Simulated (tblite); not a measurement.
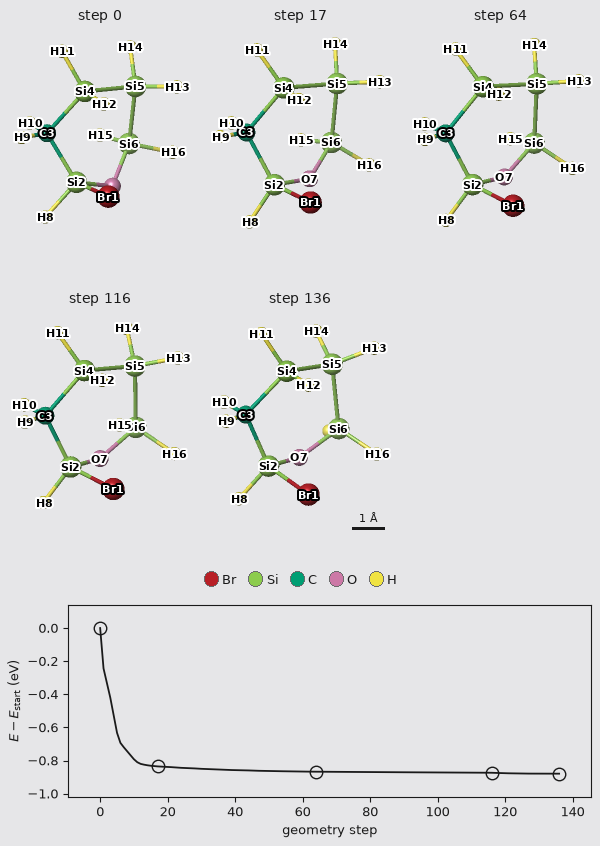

Frames of a relaxation of CH₉BrOSi₄, marked on the history of the run. Style: ball-and-stick. Shown from a free direction.

All numbers below come from GFN2-xTB geometry optimisation, gas phase (tblite). 

### What happens along the run?

The largest move after the best rigid fit is that of H15, 1.04 Å. Largest moves by element: H 1.04 Å, Br 0.72 Å, O 0.58 Å, Si 0.31 Å, C 0.29 Å. Some distances before and after: Si4–Si5 2.231 → 2.336 Å, Si5–Si6 2.227 → 2.318 Å, Si2–C3 1.815 → 1.887 Å, Br1–Si2 2.282 → 2.217 Å. Bond angles that change, for instance: Si2–O7–Si6 121.3° → 146.6°, Si5–Si6–H16 105.9° → 117.2°, C3–Si2–H8 107.7° → 118.1°. Among other motions, torsion angles change about Si6–O7 by about 65°, Si5–Si6 by about 45°, Si2–O7 by about 40°. Over 136 geometry steps the energy falls by 0.879 eV. The run took 1.8 s on 1 thread of Arm Neoverse V2, with other jobs on the host. From step 0 to 17: H16 moves most (0.41 Å), energy −0.835 eV. From step 17 to 64: H atoms move most (0.34 Å), energy −0.032 eV. From step 64 to 116: H atoms move most (0.31 Å), energy −0.006 eV. From step 116 to 136: H13 moves most (0.40 Å), energy −0.006 eV.

```tsv
step	E − E(0), eV
0	0.0000
1	-0.2439
2	-0.3326
3	-0.4202
4	-0.5248
5	-0.6326
6	-0.6933
7	-0.7197
8	-0.7440
9	-0.7681
10	-0.7920
17	-0.8353
23	-0.8428
30	-0.8500
37	-0.8560
43	-0.8590
50	-0.8632
56	-0.8653
63	-0.8672
70	-0.8680
76	-0.8690
83	-0.8703
90	-0.8708
96	-0.8711
103	-0.8715
109	-0.8720
116	-0.8737
123	-0.8777
129	-0.8791
136	-0.8793
```
